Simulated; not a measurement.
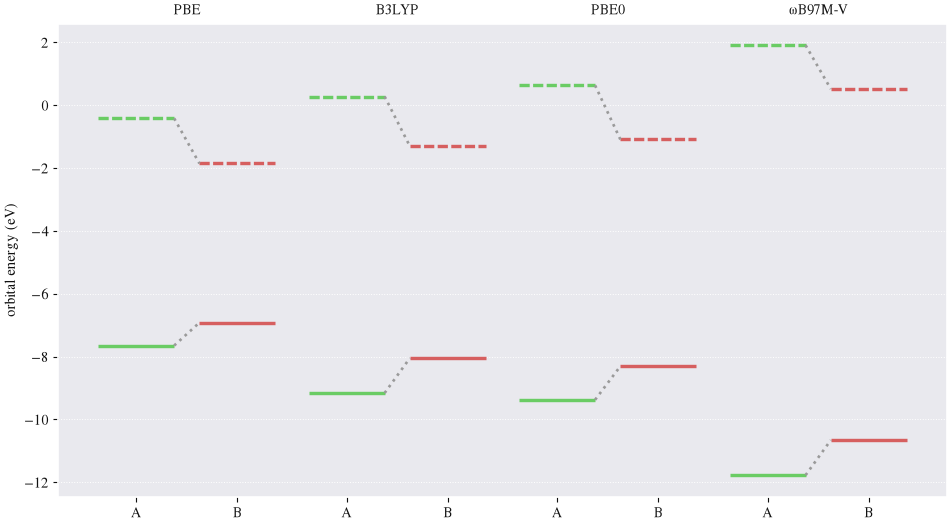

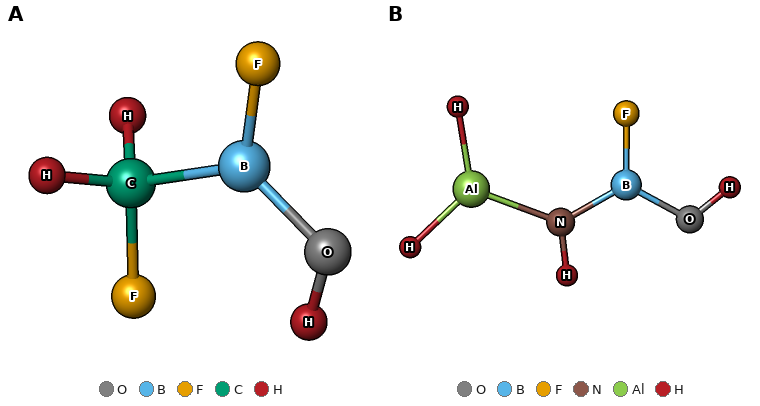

One change: A, CH₃BF₂O (SMILES OB(F)CF), becomes B, AlBNH₄OF (SMILES OB(F)[NH][AlH2]). CH₂F (bound through C) on B is replaced by AlNH₃ (bound through N). HOMO (solid) and LUMO (dashed) computed in def2-TZVPP at PBE0-D4/def2-TZVP geometries, both minima by their frequencies, gas phase. Empty levels above zero depend strongly on the basis.

Q: What does the change do to HOMO and LUMO?

A: PBE: the HOMO rises by 0.73 eV, the LUMO falls by 1.44 eV, and the separation goes from 7.23 to 5.06 eV. B3LYP: the HOMO rises by 1.11 eV, the LUMO falls by 1.58 eV, and the separation goes from 9.44 to 6.74 eV. PBE0: the HOMO rises by 1.07 eV, the LUMO falls by 1.72 eV, and the separation goes from 10.01 to 7.22 eV. ωB97M-V: the HOMO rises by 1.12 eV, the LUMO falls by 1.39 eV, and the separation goes from 13.68 to 11.17 eV.

Q: Do the functionals agree on the effect?

A: They agree on the direction for both levels; the HOMO shift lies between 0.73 and 1.12 eV and the LUMO shift between −1.72 and −1.39 eV, while the separations themselves differ by up to 6.5 eV between functionals.

Note: one conformer of each flexible molecule.
